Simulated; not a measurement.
# Cl-GaAs-Cl chair monolayer in a perpendicular field

Aim: how the Cl-GaAs-Cl chair monolayer screens a field along its normal, and what the field does to its bands. A positive field points along +c.

Calculated with an electronic-structure code; plane-wave DFT, PBE-D3(BJ), built-in PAW (set soft_1); PAW set soft_1.

## Step 1: The starting structure

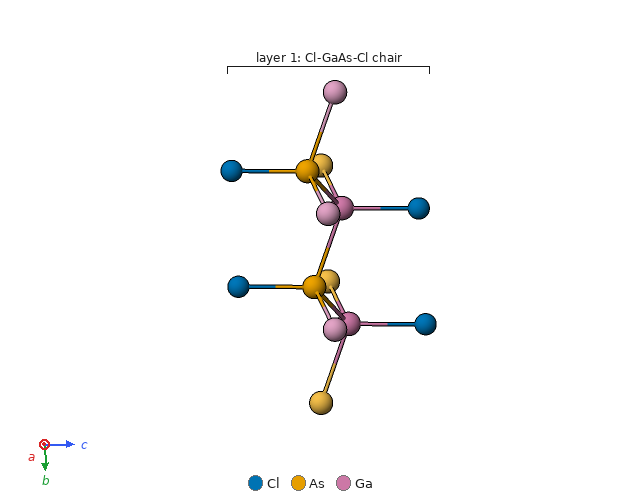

Start, viewed from the side, with the c axis across the page; chlorine blue, arsenic orange, gallium pink. 1×2×1 cells are drawn. Some periodic images of atoms are drawn too.

The cell holds 4 atoms: 2 Cl, 1 As and 1 Ga. Its edges and angles: a = 3.977 Å, b = 3.977 Å, c = 41.553 Å, α = 90.0°, β = 90.0°, γ = 120.0°. Vacuum lies along c.

## Step 2: Relaxing the slab

The starting cell is a guess, so the in-plane lattice and the atoms are relaxed first, with the slab cut off from its images along the normal.

Contents of input.yaml:

```yaml
crystal:
  lattice:
    - [3.9765, 0.0, 0.0]
    - [-1.98825, 3.4437500181, 0.0]
    - [0.0, 0.0, 41.5533333335]
  atoms:
    - { symbol: Cl, position: [0.6666666667, 0.3333333333, 0.4367880635] }
    - { symbol: As, position: [0.6666666667, 0.3333333333, 0.4899727258] }
    - { symbol: Ga, position: [0.3333333333, 0.6666666667, 0.5093053105] }
    - { symbol: Cl, position: [0.3333333333, 0.6666666667, 0.5632119365] }
  periodic: [true, true, false]
kpoints:
  mp_grid: { grid: [12, 12, 1] }
hamiltonian:
  xc: pbe
  dispersion: d3bj
  pseudopotentials: { kind: paw, paw: { folder: soft_1 } }
scf:
  occupations: { method: fermi_dirac, width: 0.05 }
  convergence: { dr2_threshold: 1.0e-09 }
relax:
  f_tol: 0.004
  max_steps: 90
  cell: {}
output:
  write_potential: true
  write_density: true
  volumetric_format: npy
```

The run is started by

```
$ dft run input.yaml --threads 2 --pin off --max-ram 3072MiB --backend cpu --events-out ev --progress --plain --runs-dir out
```

Numbers of over 12 decimals in the logs are rounded to 6 here.

What it wrote:

```text
Warning: relax.cell: scf.convergence.dr2_threshold = 1e-9 eV is looser than the 1.71921609797e-10 eV advised for a relaxation that steers and ends on the stress (1e-10 eV for each atom of the cell: 4, times the square of relax.cell.stress_2d_tol = 0.05 N/m over 15.3 Å (the atoms' height at the walk's start and 5 Å past either face), 3.278e-2 GPa, over a crystal's default 0.05). What an SCF threshold leaves in a stress goes as its square root, and in the free energy as the threshold itself, and one threshold admits the most on a small cell: [figures from the program's tests cut] Set scf.convergence.dr2_threshold to 1.71921609797e-10 eV or tighter. [rest of the remark cut]
Engine: dft, aarch64-unknown-linux-gnu
Pseudopotentials: kind: paw
Pseudopotential: Cl, paw, valence charge 7, recommended cutoff 420 eV (normal), soft_1/Cl.paw
Pseudopotential: As, paw, valence charge 15, recommended cutoff 420 eV (normal), soft_1/As.paw
Pseudopotential: Ga, paw, valence charge 13, recommended cutoff 420 eV (normal), soft_1/Ga.paw
Functional definition: PBE
  parameter kappa = 0.804
  parameter beta = 0.066725
  exchange = pbe_x(kappa = kappa, mu = beta*pi^2/3)
  correlation = pbe_c(beta = beta)
Crystal: 4 atoms, lattice volume = 569.034 Å³
Basis set: ecut = 420 eV, 11239 PW (Γ), exchange–correlation on 54×54×576 points (8 copies of the dense FFT grid, shifted against one another)
Bands: 26, of which v1, the nominal top of the filled ones, is band 21 counted from 1 (20 counted from 0)
Symmetry: 6 space group operations
Space group: P3m1 (ITA 156), of the structure as read, at distance tolerance 8.3e-5 Å
k-points: 19 of 144 (time reversal used)
Non-local potential: Cl, projectors of the file, l = 0: 2, l = 1: 2, l = 2: 1
Non-local potential: As, projectors of the file, l = 0: 2, l = 1: 2, l = 2: 3, l = 3: 1
Non-local potential: Ga, projectors of the file, l = 0: 2, l = 1: 2, l = 2: 3, l = 3: 1
PAW form: soft (Blöchl's): semilocal exchange-correlation on the pseudo side does not see the compensation charge
PAW one-centre angular grid: Cl, 110 points (default); XC on 64 Gauss nodes
PAW one-centre angular grid: As, 590 points (default); XC on 64 Gauss nodes
PAW one-centre angular grid: Ga, 590 points (default); XC on 64 Gauss nodes
Initial density: superposition of atomic densities (neutral atoms: chi_scale 0, normalization atom)
Initial wavefunctions: pseudopotential atomic-orbital guess
Functional: x = pbe(κ = 0.804, μ = 0.219515), c = pbe(β = 0.066725)
SCF iter   1: F=—  HF=-10801.616376 eV  |F-HF|=—  |Δ(HF+E_count)|=         —  Δρ=1.59e-2  dr2=2.01e0  ethr=3.10e-3  ⟨swp⟩=12.8  Hψ=3490  notcnv=0
preconditioner: auto → Resta (q_TF=auto, 1.767 Å⁻¹)  ε∞=1.4  [insulator: Δε(μ)=1.246 eV  Ē_g=13.190 eV  σ=0.050 eV  W_gap=1.00  n_scr=22 (ndim 8)  ℏωp=8.8 eV  f_vac=0.792  D(μ)=0.00/eV (n_scr^D=0)  ε∞_Penn≈1.4  vacuum switching on, ρ_ref=1.3e-2 e/Å³]
SCF iter   2: F=—  HF=-10801.317258 eV  |F-HF|=—  |Δ(HF+E_count)|=   2.99e-1  Δρ=9.59e-3  dr2=1.20e0  ethr=3.10e-3  ⟨swp⟩=5.3  Hψ=1242  notcnv=0  defer=8
SCF iter   3: F=—  HF=-10801.238752 eV  |F-HF|=—  |Δ(HF+E_count)|=   7.85e-2  Δρ=6.02e-3  dr2=6.11e-1  ethr=2.86e-3  ⟨swp⟩=4.6  Hψ=1013  notcnv=0  defer=8
SCF iter   4: F=—  HF=-10801.182182 eV  |F-HF|=—  |Δ(HF+E_count)|=   5.66e-2  Δρ=3.15e-3  dr2=1.14e-1  ethr=1.46e-3  ⟨swp⟩=4.1  Hψ=914  notcnv=0  defer=8
SCF iter   5: F=—  HF=-10801.163133 eV  |F-HF|=—  |Δ(HF+E_count)|=   1.90e-2  Δρ=1.10e-3  dr2=1.21e-2  ethr=2.72e-4  ⟨swp⟩=3.5  Hψ=820  notcnv=0  defer=8
SCF iter   6: F=—  HF=-10801.162449 eV  |F-HF|=—  |Δ(HF+E_count)|=   6.84e-4  Δρ=4.84e-4  dr2=8.97e-4  ethr=2.87e-5  ⟨swp⟩=2.8  Hψ=1001  notcnv=0  defer=8
SCF iter   7: F=—  HF=-10801.162259 eV  |F-HF|=—  |Δ(HF+E_count)|=   1.90e-4  Δρ=1.62e-4  dr2=1.77e-4  ethr=2.14e-6  ⟨swp⟩=2.7  Hψ=902  notcnv=0  defer=8
SCF iter   8: F=—  HF=-10801.162263 eV  |F-HF|=—  |Δ(HF+E_count)|=   3.49e-6  Δρ=6.52e-5  dr2=5.39e-5  ethr=4.21e-7  ⟨swp⟩=3.1  Hψ=918  notcnv=0  defer=8
SCF iter   9: F=—  HF=-10801.162261 eV  |F-HF|=—  |Δ(HF+E_count)|=   1.72e-6  Δρ=2.56e-5  dr2=7.96e-6  ethr=1.28e-7  ⟨swp⟩=2.4  Hψ=686  notcnv=0  defer=8
SCF iter  10: F=—  HF=-10801.162256 eV  |F-HF|=—  |Δ(HF+E_count)|=   5.17e-6  Δρ=5.94e-6  dr2=2.38e-7  ethr=1.90e-8  ⟨swp⟩=3.2  Hψ=819  notcnv=0  defer=8
SCF iter  11: F=—  HF=-10801.162326 eV  |F-HF|=—  |Δ(HF+E_count)|=   6.97e-5  Δρ=1.25e-6  dr2=1.44e-8  ethr=5.67e-10  ⟨swp⟩=3.7  Hψ=1215  notcnv=0  defer=8
SCF iter  12: F=—  HF=-10801.162326 eV  |F-HF|=—  |Δ(HF+E_count)|=   8.32e-9  Δρ=5.30e-7  dr2=4.19e-9  ethr=3.43e-11  ⟨swp⟩=2.5  Hψ=924  notcnv=0  defer=8
SCF iter  13: F=—  HF=-10801.162326 eV  |F-HF|=—  |Δ(HF+E_count)|=  3.38e-10  Δρ=1.77e-7  dr2=1.22e-9  ethr=9.98e-12  ⟨swp⟩=2.7  Hψ=949  notcnv=0  defer=8
SCF iter  14: F=-10801.162326 eV  HF=-10801.162326 eV  |F-HF|=3.46e-11  |Δ(HF+E_count)|=  2.06e-10  Δρ=6.59e-8  dr2=7.40e-11  ethr=2.38e-12  ⟨swp⟩=10.4  Hψ=3265  notcnv=0
SCF 1 converged in 14 iterations: F = -10801.162326 eV  dr2 = 7.40e-11
  greatest PAW one-centre occupation: 0.999 electrons in one spin orbital (limit 2), on the As atom at site 1 (counted from 0), in its partial waves of l = 2
relax step   1: F+E_penalty+E_count = -10801.16232566 eV  Δ(F+E_penalty+E_count) = +0.000e0 eV  max|allowed force component| = 1.169e0 eV/Å  Δτ_max = 0.0000 Å  P = +2.075 N/m  Ω = 569.034 Å³  fix = [c, alpha, beta]  reactions: c +0.000 N/m  (14 SCF iters, accepted)
Crystal: 4 atoms, lattice volume = 592.644 Å³
Basis set: ecut = 420 eV, 11587 PW (Γ), exchange–correlation on 54×54×576 points (8 copies of the dense FFT grid, shifted against one another)
Initial density: handed on by an earlier stage of this run
Initial wavefunctions: those handed on with the density
iter 1 solved again at ethr=1.23e-4 eV; its pass at ethr=3.10e-3 eV (dr2=5.15e-2 eV) is discarded
SCF iter   1: F=—  HF=-10801.277511 eV  |F-HF|=—  |Δ(HF+E_count)|=         —  Δρ=3.47e-3  dr2=5.54e-2  ethr=1.23e-4  ⟨swp⟩=2.8  Hψ=3689  notcnv=0
preconditioner: auto → Resta (q_TF=auto, 1.755 Å⁻¹)  ε∞=1.4  [insulator: Δε(μ)=1.067 eV  Ē_g=13.225 eV  σ=0.050 eV  W_gap=1.00  n_scr=22 (ndim 8)  ℏωp=8.6 eV  f_vac=0.801  D(μ)=0.00/eV (n_scr^D=0)  ε∞_Penn≈1.4  vacuum switching on, ρ_ref=1.3e-2 e/Å³]
SCF iter   2: F=—  HF=-10801.266095 eV  |F-HF|=—  |Δ(HF+E_count)|=   1.14e-2  Δρ=1.55e-3  dr2=1.52e-2  ethr=1.23e-4  ⟨swp⟩=3.3  Hψ=919  notcnv=0
SCF iter   3: F=—  HF=-10801.266280 eV  |F-HF|=—  |Δ(HF+E_count)|=   1.84e-4  Δρ=9.24e-4  dr2=1.53e-2  ethr=3.63e-5  ⟨swp⟩=3.8  Hψ=921  notcnv=0  defer=1
[...]
SCF iter   9: F=—  HF=-10801.281936 eV  |F-HF|=—  |Δ(HF+E_count)|=   1.03e-8  Δρ=5.53e-7  dr2=1.49e-9  ethr=2.03e-11  ⟨swp⟩=2.8  Hψ=948  notcnv=0  defer=3
SCF iter  10: F=-10801.281936 eV  HF=-10801.281936 eV  |F-HF|=2.49e-10  |Δ(HF+E_count)|=   1.30e-9  Δρ=1.34e-7  dr2=8.58e-11  ethr=2.38e-12  ⟨swp⟩=11.1  Hψ=3831  notcnv=0
SCF 3 converged in 10 iterations: F = -10801.281936 eV  dr2 = 8.58e-11
relax step   3: F+E_penalty+E_count = -10801.28193627 eV  Δ(F+E_penalty+E_count) = -1.763e-2 eV  max|allowed force component| = 2.332e-1 eV/Å  Δτ_max = 0.0356 Å  P = -0.047 N/m  Ω = 608.793 Å³  energy of the carried Pulay correction = -8.336e-4 eV  fix = [c, alpha, beta]  reactions: c -0.000 N/m  (10 SCF iters, accepted)
[...]
relax step   4: F+E_penalty+E_count = -10801.28376458 eV  Δ(F+E_penalty+E_count) = -1.828e-3 eV  max|allowed force component| = 3.361e-2 eV/Å  Δτ_max = 0.0123 Å  P = +0.042 N/m  Ω = 608.786 Å³  energy of the carried Pulay correction = -8.334e-4 eV  fix = [c, alpha, beta]  reactions: c +0.000 N/m  (8 SCF iters, accepted)
[...]
relax step   5: F+E_penalty+E_count = -10801.28384247 eV  Δ(F+E_penalty+E_count) = -7.789e-5 eV  max|allowed force component| = 9.560e-3 eV/Å  Δτ_max = 0.0023 Å  P = +0.018 N/m  Ω = 609.697 Å³  energy of the carried Pulay correction = -8.519e-4 eV  fix = [c, alpha, beta]  reactions: c +0.000 N/m  (8 SCF iters, accepted)
[...]
relax step   6: F+E_penalty+E_count = -10801.28384410 eV  Δ(F+E_penalty+E_count) = -1.625e-6 eV  max|allowed force component| = 3.132e-4 eV/Å  Δτ_max = 0.0004 Å  P = +0.003 N/m  Ω = 610.078 Å³  energy of the carried Pulay correction = -8.596e-4 eV  fix = [c, alpha, beta]  reactions: c +0.000 N/m  (6 SCF iters, accepted)
Basis set: ecut = 420 eV, 11791 PW (Γ), exchange–correlation on 60×60×576 points (8 copies of the dense FFT grid, shifted against one another)
Initial wavefunctions: pseudopotential atomic-orbital guess (no wavefunctions were taken with the density)
iter 1 solved again at ethr=3.05e-6 eV; its pass at ethr=3.10e-3 eV (dr2=1.28e-3 eV) is discarded
SCF iter   1: F=—  HF=-10801.276923 eV  |F-HF|=—  |Δ(HF+E_count)|=         —  Δρ=1.71e-4  dr2=5.55e-6  ethr=3.05e-6  ⟨swp⟩=4.5  Hψ=5083  notcnv=0
eigensolver tolerance schedule: the retry pair's looser diagonalisation over-reported the residual by 229.95 of it (diagonalisation noise at 0.29 of the residual, at the tolerance the schedule requests for it); recorded, not acted on — ethr = c·dr2/N_el stays at c = 1.0e-1
preconditioner: auto → Resta (q_TF=auto, 1.747 Å⁻¹)  ε∞=1.4  [insulator: Δε(μ)=0.941 eV  Ē_g=13.130 eV  σ=0.050 eV  W_gap=1.00  n_scr=22 (ndim 8)  ℏωp=8.5 eV  f_vac=0.800  D(μ)=0.00/eV (n_scr^D=0)  ε∞_Penn≈1.4  vacuum switching on, ρ_ref=1.3e-2 e/Å³]
SCF iter   2: F=—  HF=-10801.282320 eV  |F-HF|=—  |Δ(HF+E_count)|=   5.40e-3  Δρ=8.72e-5  dr2=2.67e-6  ethr=1.32e-8  ⟨swp⟩=3.2  Hψ=1191  notcnv=0
SCF iter   3: F=—  HF=-10801.284432 eV  |F-HF|=—  |Δ(HF+E_count)|=   2.11e-3  Δρ=2.77e-5  dr2=1.21e-6  ethr=6.36e-9  ⟨swp⟩=2.6  Hψ=866  notcnv=0
SCF iter   4: F=—  HF=-10801.284761 eV  |F-HF|=—  |Δ(HF+E_count)|=   3.30e-4  Δρ=4.28e-6  dr2=4.61e-8  ethr=2.88e-9  ⟨swp⟩=2.9  Hψ=874  notcnv=0
SCF iter   5: F=—  HF=-10801.284779 eV  |F-HF|=—  |Δ(HF+E_count)|=   1.78e-5  Δρ=1.50e-6  dr2=7.58e-8  ethr=1.10e-10  ⟨swp⟩=3.0  Hψ=941  notcnv=0
SCF iter   6: F=—  HF=-10801.284780 eV  |F-HF|=—  |Δ(HF+E_count)|=   1.11e-6  Δρ=4.58e-7  dr2=3.58e-9  ethr=1.10e-10  ⟨swp⟩=1.8  Hψ=554  notcnv=0
SCF iter   7: F=-10801.284781 eV  HF=-10801.284780 eV  |F-HF|=3.65e-8  |Δ(HF+E_count)|=   1.25e-7  Δρ=1.75e-7  dr2=2.96e-10  ethr=2.38e-12  ⟨swp⟩=18.9  Hψ=4098  notcnv=0
SCF 7 converged in 7 iterations: F = -10801.284781 eV  dr2 = 2.96e-10
relax step   7: F+E_penalty+E_count = -10801.28478052 eV  Δ(F+E_penalty+E_count) = -9.364e-4 eV  max|allowed force component| = 7.674e-4 eV/Å  Δτ_max = 0.0000 Å  P = +0.005 N/m  Ω = 610.078 Å³  fix = [c, alpha, beta]  reactions: c +0.000 N/m  stress off target by 5.30e-3 N/m on what of the cell is left free  SCF on the basis re-selected at this cell (its energy is not comparable with the rows above)  (7 SCF iters)
basis re-selected at this cell: Δ(F+E_penalty+E_count) = -9.364e-4 eV, ΔP = +0.003 N/m vs the last step (what re-selecting the basis moved, of the pressure what is left beyond the Pulay correction that the steps carried, after the strain that the cell walked since its last selection, with what the two solves' SCF thresholds leave and, on support functions, any second-order correction that the steps lacked; it is no measure of the basis error at this ecutwfc). The dense FFT grid was sized anew with the basis: this SCF ran on 30×30×288 points, the steps before it on 27×27×288, so part of this shift can come from that change (see relax.cell in the input reference). [rest of the remark cut]
WARN: The output density's exchange-correlation potential varies sharply where the density is thin. Do not read a vacuum level from v_tot or v_xc, or from such a field of the output density. On a cell that repeats whose density bears no net charge and no dipole along the vacuum's axis use v_es (v_loc + v_h of the components); under efield.dipole_correction with no amplitude use v_es + v_field, which holds any externa [...]
SCF converged after 7 iterations
Free energy (F): -10801.284781 eV
Harris-Foulkes:  -10801.284780 eV  (|F-HF|=3.65e-8)
Internal energy: -10801.284778 eV  (E = F + TS)
E sigma→0 (E₀):  -10801.284779 eV
Entropy (-TS):   -0.000002 eV (-0.001 meV/atom)
Fermi energy:    -6.009670 eV
--- Per-component energies (eV) ---
  E_band       = -898.796567
  E_kinetic    = 512.348394
  E_local      = -98252.115406  (includes V_loc(G=0)·N_el)
  E_nonlocal   = -422.699651
  E_hartree    = 49075.323427
  E_xc         = -346.958143
  E_vxc        = -360.309085  (∫ρ·V_xc dr)
  E_paw        = -5324.080547  (= ΣΔE_a)
  E_vpaw       = -526.667232  (= ΣTr[D̂ρ^β])
  E_aug_tail   = -0.000007  (compensation charges beyond the density's cutoff)
  E_ewald      = 43957.543842
  E_disp       = -0.646688  (pairwise vdW)
  E_smearing   = -0.000002  (= −TS)
  E_closure    = 0.000000  (closes the sum)
  Σ components = -10801.284781   (vs F -10801.284781, Δ=0.00e0)
--- Forces (eV/Å), atoms counted from 1 ---
  atom   1  Cl     0.00000000     0.00000000     0.00076980
  atom   2  As    -0.00000000    -0.00000000    -0.00071990
  atom   3  Ga     0.00000000    -0.00000000     0.00005061
  atom   4  Cl     0.00000000     0.00000000    -0.00009092
  max |Σ_I F_I| component: 9.58e-6 eV/Å
--- 2D stress c σ (N/m, compression-positive) ---
        0.005304       0.000000      -0.000000
        0.000000       0.005304      -0.000000
       -0.000000      -0.000000       0.000000
  P = ½ c Tr σ = 0.0053 N/m
--- Band table (eV; the first three rows and the last of 19) ---
  k-point 0: bands = [... 17 lower, -7.9396, -7.9396, -6.5115, -6.5115, -5.5709, -4.4446, -1.8522, -1.8522, ... 1 higher]
  k-point 1: bands = [... 17 lower, -8.0371, -7.9652, -7.0408, -6.5840, -4.9230, -4.3905, -1.9539, -1.6311, ... 1 higher]
  k-point 2: bands = [... 17 lower, -8.2686, -8.0339, -7.6164, -6.7530, -4.2707, -4.1825, -1.8843, -1.0430, ... 1 higher]
  k-point 18: bands = [... 17 lower, -8.8990, -8.5144, -8.3660, -7.8753, -3.5934, -1.8112, -0.5713, -0.4315, ... 1 higher]
  the weakly bound empty levels are not read free of the cell's end (no_gap_told)
--- Relaxed structure (6 steps of the walk, 6 accepted, 1 SCFs on fresh bases) ---
  F+E_penalty+E_count = -10801.28478052 eV   max|allowed force component| = 7.674e-4 eV/Å   (the final SCF, on the basis selected at the relaxed cell)
  cell:  # Å, volume = 610.0783 Å³
    - [4.117414, 0.0, 0]
    - [-2.058707, 3.565785, 0]
    - [0, 0, 41.5533333335]
  atoms:
    - { symbol: Cl, position: [0.666667, 0.333333, 0.438495] }
    - { symbol: As, position: [0.666667, 0.333333, 0.491160] }
    - { symbol: Ga, position: [0.333333, 0.666667, 0.508861] }
    - { symbol: Cl, position: [0.333333, 0.666667, 0.560762] }
```

The job ended after 1.7 min (2 threads of Arm Neoverse V1, shared host; peak memory 0.83 GiB).

Step by step:

```csv
step,energy less that of the first step (eV),largest force component (eV/Å),volume (Å³)
1,0.0000,1.1687,569.03
2,-0.1020,0.4182,592.64
3,-0.1196,0.2332,608.79
4,-0.1214,0.0336,608.79
5,-0.1215,0.0096,609.70
6,-0.1215,0.0003,610.08
7*,-0.1225,0.0008,610.08
```

Relaxation steps marked * repeat the geometry before them on a plane-wave basis chosen anew for their cell, so energy and pressure can jump there.

The run keeps the 6 symmetry operations that it works with, so distortions that break them were not tested.

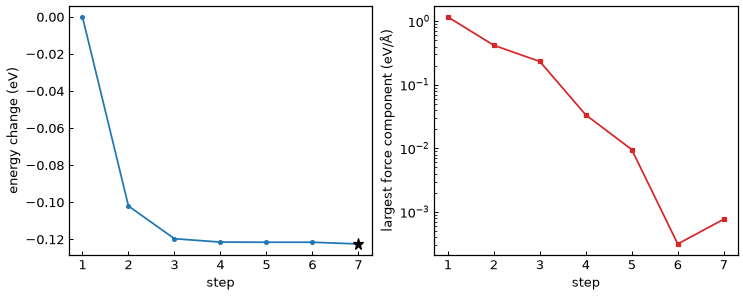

Energy and largest force along the relaxation. Stars mark steps on a basis chosen anew.

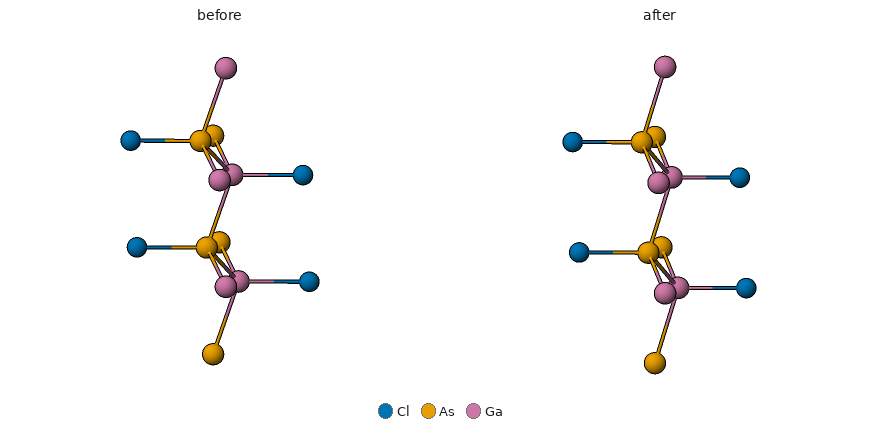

The structure before and after the relaxation, drawn at the same scale.

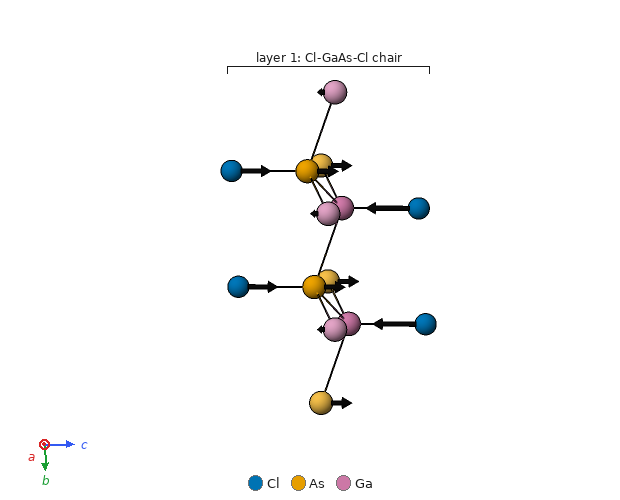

Displacements in the relaxation, exaggerated, measured against the changing cell; the longest in the cell stands for 0.10 Å. 1×2×1 cells are drawn. Some periodic images of atoms are drawn too.

```csv
cell as run,before,after,change
a (Å),3.977,4.117,+3.5 %
b (Å),3.977,4.117,+3.5 %
```

The atoms that moved most (Å, along periodic axes as changes of fractional coordinates times the final cell, across vacuum about the mean position):

```csv
atom,dx,dy,dz,length
Cl4,0.000,0.000,-0.102,0.102
Cl1,0.000,0.000,0.071,0.071
As2,0.000,0.000,0.049,0.049
Ga3,0.000,0.000,-0.018,0.018
```

The relaxed structure:

```cif
data_structure
_symmetry_space_group_name_H-M 'P 1'
_symmetry_Int_Tables_number 1
_cell_length_a 4.1174
_cell_length_b 4.1174
_cell_length_c 41.5533
_cell_angle_alpha 90.000
_cell_angle_beta 90.000
_cell_angle_gamma 120.000
_cell_volume 610.08
loop_
_atom_site_label
_atom_site_type_symbol
_atom_site_fract_x
_atom_site_fract_y
_atom_site_fract_z
_atom_site_occupancy
Cl1 Cl 0.66667 0.33333 0.43850 1
As2 As 0.66667 0.33333 0.49116 1
Ga3 Ga 0.33333 0.66667 0.50886 1
Cl4 Cl 0.33333 0.66667 0.56076 1
```

The lattice constant a goes from 3.977 to 4.117 Å.

(Continued in part 2 of 2.)

[Logs are printed without paths, hosts, clocks, repeated set-up lines and the standing remarks that a program may print on its own settings, such as how far it seeks lower states.]

[Hosts, paths, dates, database ids (printed as entryN), source tags and the programs' standing remarks are cut or masked in the printed files.]

[Maps of the electrostatic potential energy from the program leave out the sawtooth potential of an applied field or a dipole correction, so their vacuum need not be flat; planar profiles and work functions include it.]
